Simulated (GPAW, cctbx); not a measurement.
## BaBi3: deformation density and structure factors from DFT

Question: by how much does bonding change the X-ray structure factors of BaBi3, and what does a routine refinement make of it?

The structure was built from the Cu3Au structure type, with a starting volume within about 10 % of a database entry's, and then relaxed; it need not be the stable form. All numbers below are calculated.

## Step 1: Relax the structure

The density hangs on the geometry, so cell and atoms are relaxed first, with the symmetry held. The cutoff is set higher than for the density because stress converges slowly with plane waves.

Settings: GPAW 26.7.0, PBE, 570 eV, 4×4×4 k-points, Fermi–Dirac width 0.1 eV, BFGS to 0.03 eV/Å.

```text
cell
1.0
     5.262713716    0.000000000    0.000000000
     0.000000000    5.262713716    0.000000000
     0.000000000    0.000000000    5.262713716
Ba Bi
1 3
Direct
0.000000000 0.000000000 0.000000000
0.000000000 0.500000000 0.500000000
0.500000000 0.000000000 0.500000000
0.500000000 0.500000000 0.000000000
```

```console
$ OMP_NUM_THREADS=1 mpirun -n 4 gpaw python run.py > gpaw.log
```

```text
BFGS:    0      -17.894242        0.445536
BFGS:    1      -17.902346        0.409652
BFGS:    2      -17.943811        0.033252
BFGS:    3      -17.944094        0.002018
cell  5.1668 5.1668 5.1668  90.00 90.00 90.00
volume 137.932 A^3, largest force 0.000 eV/A, largest stress 0.01 GPa
```

After 3 steps the volume has changed by -5.4 % and the energy by -0.050 eV; the largest stress left is 0.01 GPa. It took 57 s on 4 cores of Arm Neoverse N1 (shared host), peak memory 0.84 GiB.

Relaxed structure: Pm-3m (no. 221), a = 5.1668 Å, b = 5.1668 Å, c = 5.1668 Å, α = 90.00°, β = 90.00°, γ = 90.00°.

```
atom  mult.  x    y    z
 Bi1      3  0  1/2  1/2
 Ba1      1  0    0    0
```

## Step 2: Density and charge transfer

X-rays see the whole electron density, so the PAW density is rebuilt with its core regions. Subtracting spherical free atoms from the same code cancels the cores and leaves the deformation density Δρ, the part due to bonding.

Settings: PBE, 450 eV, 5×5×5 k-points, Fermi–Dirac width 0.1 eV; primitive cell of 4 atoms.

```console
$ OMP_NUM_THREADS=1 mpirun -n 4 gpaw python run.py > gpaw.log
```

```text
|iter:   1|       0s |  -17.772836 | -0.12 |       |
|iter:   2|       2s |  -17.825857 | -1.99 | -1.62 |
|iter:   3|       3s |  -17.784883 | -2.48 | -1.66 |
...
|iter:   8|       9s |  -17.762725c| -6.72 | -4.39c|
|iter:   9|      10s |  -17.762726c| -7.18 | -4.69c|
|iter:  10|      11s |  -17.762726c| -7.88c| -5.33c|
```

```text
grid (54, 54, 54)  electrons 305.000  moved by bonding 0.459 e
deformation density beyond 0.5 A of the nuclei: max 0.020, min -0.040 e/A^3
atom        x       y       z   Voronoi charge  moment
Bi1    0.0000  0.5000  0.5000      0.013       0.00
Bi2    0.5000  0.0000  0.5000      0.013       0.00
Bi3    0.5000  0.5000  0.0000      0.013       0.00
Ba4    0.0000  0.0000  0.0000     -0.038       0.00
mean inner potential of superposed free atoms 19.875 V
total magnetic moment 0.000 muB
```

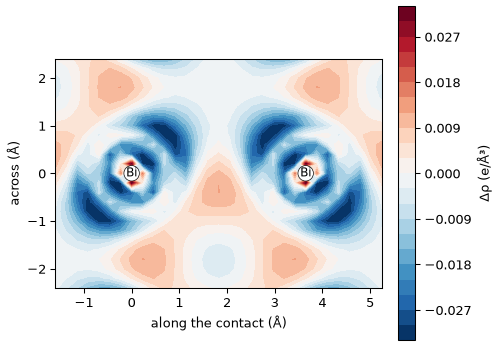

Deformation density in a plane through the shortest contact of the Bi atom at the origin; red gains electrons, blue loses them.

Ba gains most (-0.04 e) and Bi loses most (+0.01 e), which isn't the order of electronegativity: valence and coordination count too, and Voronoi cells cut space at the midplane whatever the atoms' sizes. Along the shortest contact from the Bi atom at the map's origin, Bi–Bi at 3.65 Å, Δρ is +0.01 e/Å³ at the midpoint: little piles up between the atoms, as is usual in a metallic crystal, which this run finds. At the midpoints of other shortest contacts it is 0.00 (Bi–Ba, 3.65 Å) e/Å³. Point values carry grid noise of about 0.01 e/Å³. The run needed 10 iterations, 20 s.

## Step 3: Structure factors

The Fourier components of Δρ, added to those of the free atoms, give the static X-ray structure factors; the Mott–Bethe relation turns them into the Fourier components V of the potential that fast electrons feel.

```text
static structure factors of the conventional cell: F in electrons, V (Mott-Bethe) in volts
   h  k  l      d  |F| table  |F| free   |F| DFT   change   |V| free  |V| DFT  change %
   0  1  0  5.1668    27.356    27.219    27.063   -0.157     0.195    0.056    -71.4
   0  1  1  3.6535    26.761    26.690    26.696    0.006     0.138    0.135     -1.8
   1  1  1  2.9831   265.361   265.257   265.168   -0.089    11.752   11.778      0.2
   0  2  0  2.5834   257.214   257.134   256.921   -0.214    10.616   10.663      0.4
   0  2  1  2.3107    25.338    25.294    25.279   -0.015     0.303    0.305      0.9
   1  2  1  2.1093    24.986    24.937    24.837   -0.100     0.305    0.320      4.9
   0  2  2  1.8267   233.196   233.199   233.163   -0.036     7.962    7.966      0.0
   1  2  2  1.7223    24.018    23.979    24.055    0.076     0.298    0.290     -2.5
   0  3  0  1.7223    24.018    23.979    23.969   -0.009     0.298    0.299      0.3
   0  3  1  1.6339    23.710    23.677    23.755    0.078     0.295    0.288     -2.4
   1  3  1  1.5578   220.209   220.204   220.198   -0.006     6.838    6.839      0.0
   2  2  2  1.4915   216.470   216.454   216.500    0.045     6.546    6.542     -0.1
   0  3  2  1.4330    22.826    22.807    22.839    0.033     0.286    0.284     -0.8
   1  3  2  1.3809    22.546    22.530    22.562    0.032     0.283    0.281     -0.7
```

The largest X-ray change is -0.21 e on 020, 0.1 % of |F|. For electrons V goes as (Z − F)/g², so a change of F counts against Z − F, which is small at low angle and wherever the atoms' terms cancel: |V| of 010 moves by -71.4 % (0.20 to 0.06 V) against -0.6 % in |F|. These compare absolute values; so weak a component may also change sign. The tabulated Hartree–Fock atoms differ from the free DFT atoms by up to 0.14 e, so the choice of reference atom matters too.

## Step 4: What a spherical-atom refinement makes of it

Routine crystallography fits spherical atoms. To see the bias, intensities are simulated from tabulated atoms plus the DFT change ΔF, so that bonding alone can misfit (4624 reflections of the full sphere, merged to the counts below, to 0.5 Å, 1.5 % proportional noise plus counting noise, assumed isotropic U as listed, Δρ smeared by the mean U) and refined with cctbx over different ranges.

| range | data | R1 | GooF | U Bi1 (true 0.0024) | U Ba1 (true 0.0028) | largest shift (Å) | Δρ max, min (e/Å³) |
| --- | --- | --- | --- | --- | --- | --- | --- |
| all data | 154 | 0.0026 | 0.96 | 0.0024 | 0.0028 | 0.0000 | 0.33, -0.35 |
| low resolution, d > 0.84 | 42 | 0.0025 | 0.89 | 0.0023 | 0.0028 | 0.0000 | 0.38, -0.31 |
| high order, d < 0.75 | 100 | 0.0027 | 0.99 | 0.0024 | 0.0028 | 0.0000 | 0.22, -0.36 |
| occupancies free, d > 0.7 | 68 | 0.0026 | 0.97 | 0.0024 | 0.0028 | 0.0000 | 0.34, -0.26 |

With all data GooF is 0.96, so at this noise the bonding hardly shows; the top residual peak, near noise level, lies 1.19 Å from Ba and 2.94 Å from Bi. No U is off by more than 3 s.u. at low resolution. Symmetry fixes every coordinate, so the shifts are zero by construction. With Bi1 held at 1 and the scale free, the other occupancies refine to Ba1 0.999(0.001), within three s.u. of full.

## Step 5: Answer

Bonding moves 0.46 e in the primitive cell of BaBi3 and changes the structure factors of the conventional cell in the table above by at most 0.21 e (020, 0.1 %), and among reflections above 2 % of the strongest by up to 0.6 % (010). The shortest bond, Bi–Bi, has Δρ = +0.01 e/Å³ at its midpoint, with no localised bond charge. With all data GooF is 0.96, so at this noise the bonding hardly shows. Limits: static density, frozen cores, no spin–orbit coupling.

[Outputs are excerpts: Python notices, other lines and further rows are left out; steps that failed or that the build refused (PBEsol, TPSS) are not shown.]

[Logs are printed without paths, hosts, clocks, repeated set-up lines and the standing remarks that a program may print on its own settings, such as how far it seeks lower states.]
